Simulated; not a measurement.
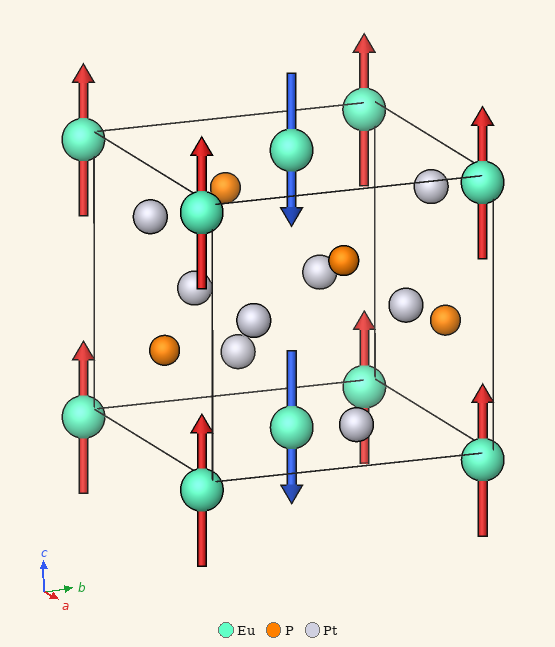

The figure gives a spheres-only picture of the atoms, viewed slightly off an axis. The edges of the simulation cell are marked. Arrows are the site magnetic moments above 0.25 μB (those induced on non-metal atoms are left out); longer means larger, and red and blue are up and down (without spin-orbit coupling the axis itself is arbitrary).

This is a metastable state, 2 meV/atom above the lowest found for EuPPt$_{3}$. Run with DFT, PAW plane waves, PBE and these settings: a 420 eV plane-wave basis, a 3×3×4 k-point grid, cold smearing of 0.045 eV, collinear spins.

### Name the magnetic order and give the moments.

Antiferromagnetic (within this cell). Site moments: 1 Eu +6.4 μB and 1 Eu −6.5 μB. The net spin moment of the whole cell is 0.0 μB.

The picture shows a known structure type with the cell strained and the atoms shaken on purpose; the geometry isn't optimised. It was run through an electronic-structure code as a DFT input.

At this level of theory the cell isn't at rest (compressed, at 17 GPa and force components up to 5.4 eV/Å), so its distances can differ from those at equilibrium, the more so the softer the solid, and its magnetic state may change on relaxation.

The run behind this (10 atoms in its input) took 2.9 min on 2 threads (processor not recorded). The program was a development build.
